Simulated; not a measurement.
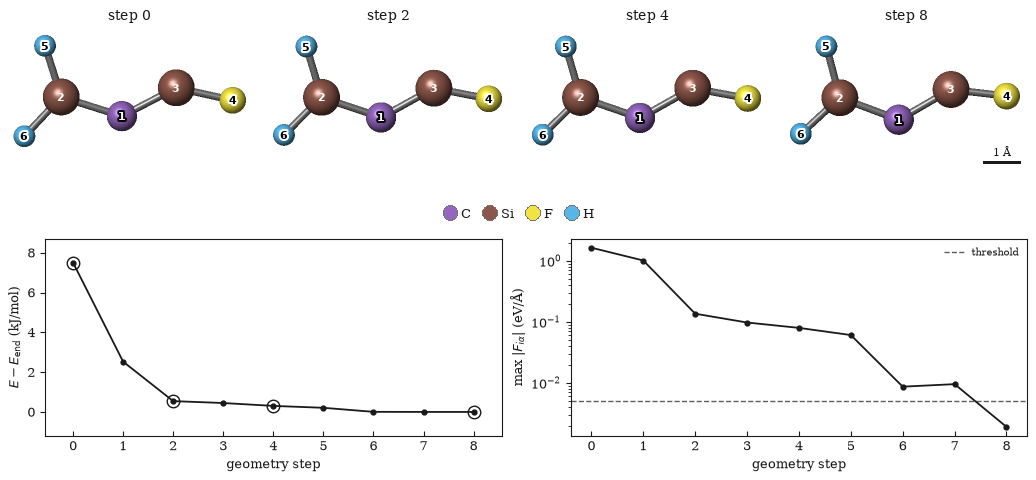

Frames of a relaxation of CH2FSi2 (charge +1), marked on the history of the run. A ball-and-stick model, seen face on.



Level of theory: RKS PBE0-D4/def2-TZVP.

Input file:
```yaml
crystal:
  periodic: [false, false, false]
  atoms:
    - {symbol: C, position_ang: [-0.331910, -0.470810, 0.169876]}
    - {symbol: Si, position_ang: [-0.675435, 1.204438, -0.236970]}
    - {symbol: Si, position_ang: [1.058578, -1.445378, 0.127488]}
    - {symbol: F, position_ang: [1.509342, -2.936185, 0.474281]}
    - {symbol: H, position_ang: [0.317700, 2.179373, -0.776063]}
    - {symbol: H, position_ang: [-2.083964, 1.638264, -0.007681]}
basis:
  gaussian: {orbitals: def2-TZVP}
total_charge: 1
hamiltonian: {xc: pbe0, dispersion: d4}
relax: {f_tol: 0.005, max_steps: 200}
```

Run as
```bash
dft run in.yaml --threads 2 --pin off --events-out ev --progress --plain --max-ram 4352MiB
```

Describe the path.

Over 8 geometry steps the energy falls by 7.50 kJ/mol. The largest force component goes from 1.6 to 0.0019 eV/Å. F4 moves most after the best rigid fit: 0.14 Å. Largest moves by element: F 0.14 Å, H 0.12 Å, C 0.10 Å, Si 0.08 Å. Some distances before and after: Si3–F4 1.596 → 1.547 Å, C1–Si3 1.699 → 1.670 Å, C1–Si2 1.758 → 1.738 Å, Si2–H5 1.492 → 1.473 Å. Bond angles that change, for instance: Si2–C1–Si3 134.5° → 129.1°, C1–Si3–F4 139.6° → 142.9°. From step 0 to 2: F4 moves most (0.09 Å), energy −6.96 kJ/mol. From step 2 to 4: Si3 moves most (0.02 Å), energy −0.24 kJ/mol. From step 4 to 8: F4 moves most (0.07 Å), energy −0.30 kJ/mol.

Cost: the PBE0-D4/def2-TZVP run behind this (6 atoms in its input) needed 25 s on 2 threads of Arm Neoverse V2. The host was shared, so the time is rough. The program was a development build.
